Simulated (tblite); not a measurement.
```xyz
21
charge 0, multiplicity 1
C    -3.4899    1.5296    0.0818
C    -2.1671    1.4761   -0.0437
Al   -1.1288   -0.2201   -0.1463
C    -1.9369   -2.0456   -0.0608
O     0.5013   -0.0503   -0.3227
C     1.8874    0.1030   -0.3583
C     2.2933    1.3395    0.4418
C     2.5650   -1.1519    0.1893
H    -4.0905    0.6329    0.1319
H    -4.0449    2.4585    0.1404
H    -1.6367    2.4311   -0.0879
H    -3.0023   -2.0272    0.1722
H    -1.4471   -2.6609    0.7000
H    -1.8247   -2.5846   -1.0063
H     2.1869    0.2419   -1.4088
H     2.0117    1.2074    1.4844
H     1.7774    2.2139    0.0524
H     3.3662    1.4993    0.3770
H     2.2535   -2.0195   -0.3874
H     2.2710   -1.3017    1.2261
H     3.6461   -1.0547    0.1340
```

Work out the structure from the coordinates.

The molecule is C6H13AlO. As SMILES it reads `C=[CH][Al]([CH3])[O]C(C)C`. Among its groups: alkene. The point group is C1. Coordination: 2 C trigonal planar; 1 Al trigonal planar; 4 C tetrahedral; 1 O linear.

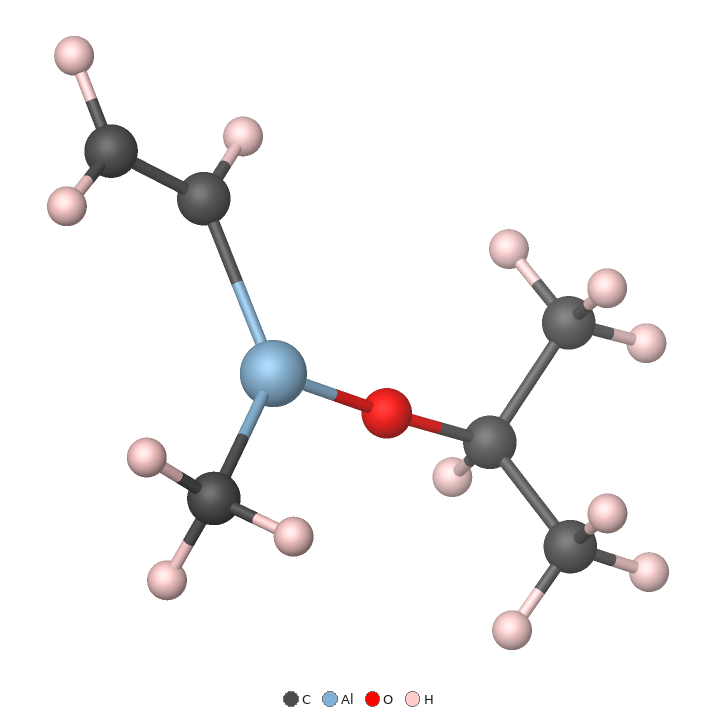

Simulated data, not a measurement (program: tblite).

Cost: the GFN2-xTB harmonic vibrations run behind this (21 atoms in its input) needed 0.91 s of wall time on one thread of Arm Neoverse V1, with a peak memory of 0.18 GiB. The host was shared, so the time is rough.
